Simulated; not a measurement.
# B2H4O: interaction energy of a dimer with the counterpoise correction

A script is to give the interaction energy of a dimer with the counterpoise correction; the system is B2H4O. SMILES: BOB.

Computed with an electronic-structure code, driven from Python. Level of theory: r2SCAN+D4/def2-SVP.

## Step 1: Starting point

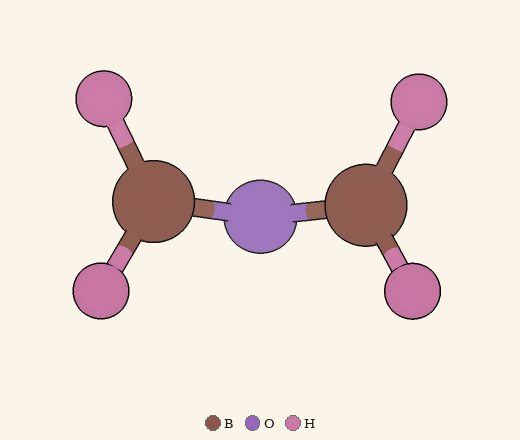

The structure that the script starts from, seen from a chosen angle (boron brown, oxygen purple, hydrogen pink).

The script holds or builds the structure itself.

## Step 2: The script

dimer.py reads:

```python
import dft as az

BASIS = "def2-SVP"
XC = "r2scan"
DISPERSION = "d4"

FIRST = [
    ("B", (-1.012, 0.1163, -0.4763)),
    ("O", (-0.4655, -0.5093, 0.6664)),
    ("B", (0.9371, -0.2188, 0.5665)),
    ("H", (-1.1286, -0.4152, -1.5081)),
    ("H", (-1.4707, 1.2576, -0.4052)),
    ("H", (1.4212, 0.7367, 1.1341)),
    ("H", (1.7182, -0.9676, 0.0225)),
]
SECOND = [
    ("B", (-0.0591, 4.8878, 0.5939)),
    ("O", (0.5565, 4.747, 1.8576)),
    ("B", (0.4964, 3.3333, 2.1017)),
    ("H", (-1.2033, 5.0637, 0.4506)),
    ("H", (0.62, 4.907, -0.434)),
    ("H", (1.4254, 2.6082, 1.8179)),
    ("H", (-0.4174, 2.817, 2.706)),
]

def energy(atoms, ghosts=()):
    molecule = az.Crystal.molecule()
    for symbol, xyz in atoms:
        molecule = molecule.atom(symbol, xyz)
    calc = (
        molecule.calculation()
        .basis(gaussian=BASIS)
        .functional(XC, dispersion=DISPERSION)
    )
    deck = calc.input()
    if ghosts:
        deck = deck.set(az.key.basis.gaussian.ghost_atoms, [{"symbol": s, "position_ang": list(xyz)} for s, xyz in ghosts])
    return az.Session.from_dict(deck).plan().execute().report["free_energy_ev"]


def main() -> None:
    both = energy(FIRST + SECOND)
    alone = energy(FIRST) + energy(SECOND)
    ghosted = energy(FIRST, SECOND) + energy(SECOND, FIRST)
    print(f"dimer {both:.6f} eV")
    print(f"interaction, uncorrected   {96.485332 * (both - alone):8.3f} kJ/mol")
    print(f"interaction, counterpoise  {96.485332 * (both - ghosted):8.3f} kJ/mol")
    print(f"basis-set superposition    {96.485332 * (alone - ghosted):8.3f} kJ/mol")


if __name__ == "__main__":
    main()
```

## Step 3: The calls as engine input

The engine receives this input (first run):

```yaml
crystal:
  periodic: [false, false, false]
  atoms:
    - { symbol: B, position_ang: [-1.012, 0.1163, -0.4763] }
    - { symbol: O, position_ang: [-0.4655, -0.5093, 0.6664] }
    - { symbol: B, position_ang: [0.9371, -0.2188, 0.5665] }
    - { symbol: H, position_ang: [-1.1286, -0.4152, -1.5081] }
    - { symbol: H, position_ang: [-1.4707, 1.2576, -0.4052] }
    - { symbol: H, position_ang: [1.4212, 0.7367, 1.1341] }
    - { symbol: H, position_ang: [1.7182, -0.9676, 0.0225] }
    - { symbol: B, position_ang: [-0.0591, 4.8878, 0.5939] }
    - { symbol: O, position_ang: [0.5565, 4.747, 1.8576] }
    - { symbol: B, position_ang: [0.4964, 3.3333, 2.1017] }
    - { symbol: H, position_ang: [-1.2033, 5.0637, 0.4506] }
    - { symbol: H, position_ang: [0.62, 4.907, -0.434] }
    - { symbol: H, position_ang: [1.4254, 2.6082, 1.8179] }
    - { symbol: H, position_ang: [-0.4174, 2.817, 2.706] }
basis:
  gaussian:
    orbitals: def2-SVP
hamiltonian:
  xc: r2scan
  dispersion: d4
```

## Step 4: Running it

The run is started by

```bash
> python dimer.py
```

What it wrote:

```text
dimer -6920.175545 eV
interaction, uncorrected      3.045 kJ/mol
interaction, counterpoise     4.199 kJ/mol
basis-set superposition       1.154 kJ/mol
```

It took 11 s on 1 thread of Intel Xeon Platinum 8488C (Sapphire Rapids), shared host; peak memory 0.24 GiB.

## Step 5: What changed from run to run

The engine's inputs for some of the other runs:

Run 2, against run 1:

```diff
@@ -11,7 +10,0 @@
-    - { symbol: B, position_ang: [-0.0591, 4.8878, 0.5939] }
-    - { symbol: O, position_ang: [0.5565, 4.747, 1.8576] }
-    - { symbol: B, position_ang: [0.4964, 3.3333, 2.1017] }
-    - { symbol: H, position_ang: [-1.2033, 5.0637, 0.4506] }
-    - { symbol: H, position_ang: [0.62, 4.907, -0.434] }
-    - { symbol: H, position_ang: [1.4254, 2.6082, 1.8179] }
-    - { symbol: H, position_ang: [-0.4174, 2.817, 2.706] }
```

Run 4, against run 1:

```diff
@@ -11,7 +10,0 @@
-    - { symbol: B, position_ang: [-0.0591, 4.8878, 0.5939] }
-    - { symbol: O, position_ang: [0.5565, 4.747, 1.8576] }
-    - { symbol: B, position_ang: [0.4964, 3.3333, 2.1017] }
-    - { symbol: H, position_ang: [-1.2033, 5.0637, 0.4506] }
-    - { symbol: H, position_ang: [0.62, 4.907, -0.434] }
-    - { symbol: H, position_ang: [1.4254, 2.6082, 1.8179] }
-    - { symbol: H, position_ang: [-0.4174, 2.817, 2.706] }
@@ -20,0 +14,8 @@
+    ghost_atoms:
+      - { symbol: B, position_ang: [-0.0591, 4.8878, 0.5939] }
+      - { symbol: O, position_ang: [0.5565, 4.747, 1.8576] }
+      - { symbol: B, position_ang: [0.4964, 3.3333, 2.1017] }
+      - { symbol: H, position_ang: [-1.2033, 5.0637, 0.4506] }
+      - { symbol: H, position_ang: [0.62, 4.907, -0.434] }
+      - { symbol: H, position_ang: [1.4254, 2.6082, 1.8179] }
+      - { symbol: H, position_ang: [-0.4174, 2.817, 2.706] }
```

Run 5, against run 1:

```diff
@@ -4,7 +3,0 @@
-    - { symbol: B, position_ang: [-1.012, 0.1163, -0.4763] }
-    - { symbol: O, position_ang: [-0.4655, -0.5093, 0.6664] }
-    - { symbol: B, position_ang: [0.9371, -0.2188, 0.5665] }
-    - { symbol: H, position_ang: [-1.1286, -0.4152, -1.5081] }
-    - { symbol: H, position_ang: [-1.4707, 1.2576, -0.4052] }
-    - { symbol: H, position_ang: [1.4212, 0.7367, 1.1341] }
-    - { symbol: H, position_ang: [1.7182, -0.9676, 0.0225] }
@@ -20,0 +14,8 @@
+    ghost_atoms:
+      - { symbol: B, position_ang: [-1.012, 0.1163, -0.4763] }
+      - { symbol: O, position_ang: [-0.4655, -0.5093, 0.6664] }
+      - { symbol: B, position_ang: [0.9371, -0.2188, 0.5665] }
+      - { symbol: H, position_ang: [-1.1286, -0.4152, -1.5081] }
+      - { symbol: H, position_ang: [-1.4707, 1.2576, -0.4052] }
+      - { symbol: H, position_ang: [1.4212, 0.7367, 1.1341] }
+      - { symbol: H, position_ang: [1.7182, -0.9676, 0.0225] }
```

## Step 6: The runs side by side

The 5 runs, in the order started:

| run | system | ghost atoms | energy (eV) | SCF cycles | CPU time (s) |
| --- | --- | --- | --- | --- | --- |
| 1 | B4H8O2 | not set | -6920.1755 | 16 | 3.4 |
| 2 | B2H4O | not set | -3460.1036 | 13 | 1 |
| 3 | B2H4O | not set | -3460.1035 | 13 | 1 |
| 4 | B2H4O | a list of 7 | -3460.1085 | 14 | 2.5 |
| 5 | B2H4O | a list of 7 | -3460.1105 | 13 | 2.4 |

Totals carry meaning only in balanced differences at one level of theory.

## Step 7: Summary of results

| quantity | value |
| --- | --- |
| interaction energy, uncorrected | 3.045 kJ/mol |
| interaction energy, counterpoise | 4.199 kJ/mol |
| runs compared | 5 |

**Reading.** The pair is unbound at this geometry and level. Uncorrected it is 3.045 kJ/mol, with the counterpoise correction 4.199 kJ/mol; the difference, 1.15 kJ/mol, is the superposition error. The pose is repulsive. The dimer is a generated trial pose of unrelaxed monomers, not a minimum, so the figure is no binding energy, and the basis set is small.
